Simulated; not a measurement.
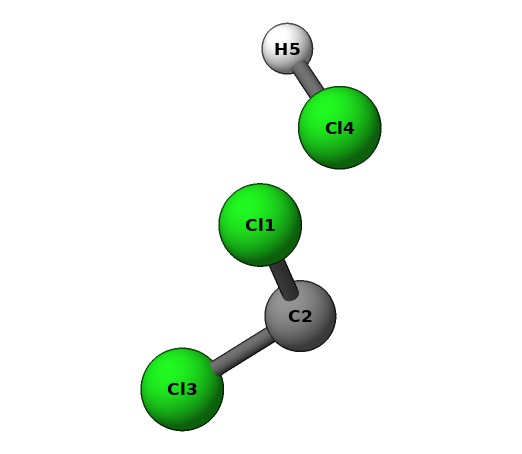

The questions are on Mulliken charges. The geometry was computed by an optimisation with PBE0-D4/def2-TZVP. No frequency run is at hand to confirm it as a minimum. Method: RKS PBE0-D4/def2-TZVP.

**Which atom carries the highest charge (most positive or least negative)?**

H5 (0.25 e).

**And the lowest?**

Cl4 (−0.24 e).

List the Mulliken charges.

```csv
atom,value (e)
Cl1,0.05
C2,−0.10
Cl3,0.05
Cl4,−0.24
H5,0.25
```

Mulliken values depend strongly on the basis set and can even reverse the polarity of a bond.

Time and hardware: the PBE0-D4/def2-TZVP run behind this (5 atoms in its input) took 63 s (wall time) on 2 threads of Arm Neoverse V1. The host was shared with other jobs. The program was a development build.
